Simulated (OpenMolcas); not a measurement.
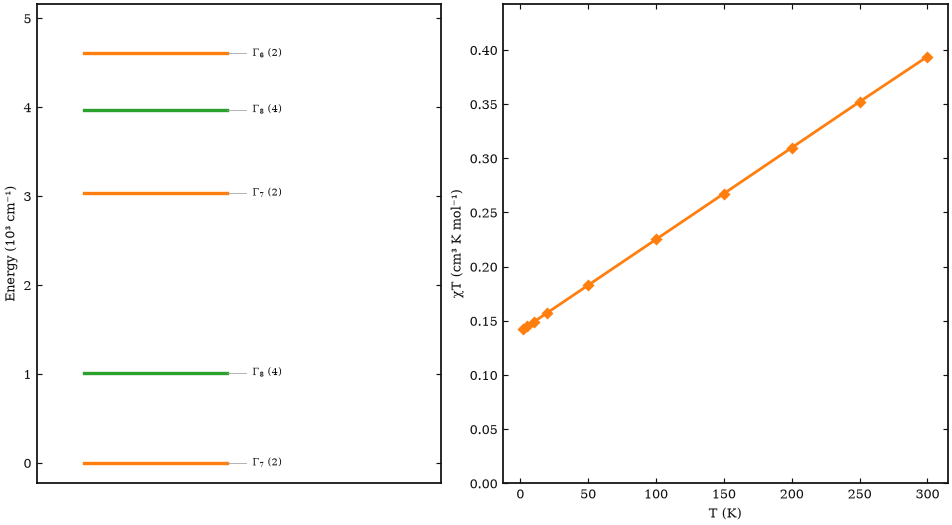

Levels of a 4f ion of charge +4 as a dopant in Cs₂NaYCl₆, a cluster with its 6 nearest Cl⁻ at 2.619 Å (octahedron) embedded in model potentials and point charges; the geometry was set, not optimised. Labels give the representation in O, Td, D4 or D3 as the site allows (double group for half-integer spin) where it could be assigned and, in brackets, the degeneracy; spin-free states, where drawn, share the zero of the spin-orbit levels. The calculation used state-averaged CASSCF, the open shell active, basis ANO-RCC-VDZP on all atoms, DKH2 scalar Hamiltonian, spin-orbit coupling by RASSI with atomic mean-field integrals (OpenMolcas). Powder susceptibility by Van Vleck's formula.

Which ion is the dopant?

Answer. Pr⁴⁺ (4f). The ground level is Γ₇, a Kramers doublet, 100 % from states of spin multiplicity 2, effective J = 2.55, with |mJ| = 3/2 the largest share (83 %). Its principal g values are 1.22, 1.22 and 1.22, isotropic. The next level lies at 1,020 cm⁻¹ (Γ₈). The lowest J multiplet spreads over 1,020 cm⁻¹. χT is 0.142 cm³ K mol⁻¹ at 2 K and 0.394 at 300 K, an effective moment of 1.78 μB. The active orbitals hold 98 to 100 % metal character (Löwdin), and the Mulliken charge of the metal is +1.92.

Limits of the model: covalent bonds, ligand orbitals missing from the active space; the geometry is set by hand, with no relaxation and no charge compensation.

Cost: the OpenMolcas run behind this (15 atoms in its input) took 16 s on one thread of AMD EPYC 9R45 (Zen 5). The command was `OMP_NUM_THREADS=1 MOLCAS_MEM=2457 MOLCAS_PROJECT=a pymolcas a.inp > a.log`. The host was shared with other jobs.
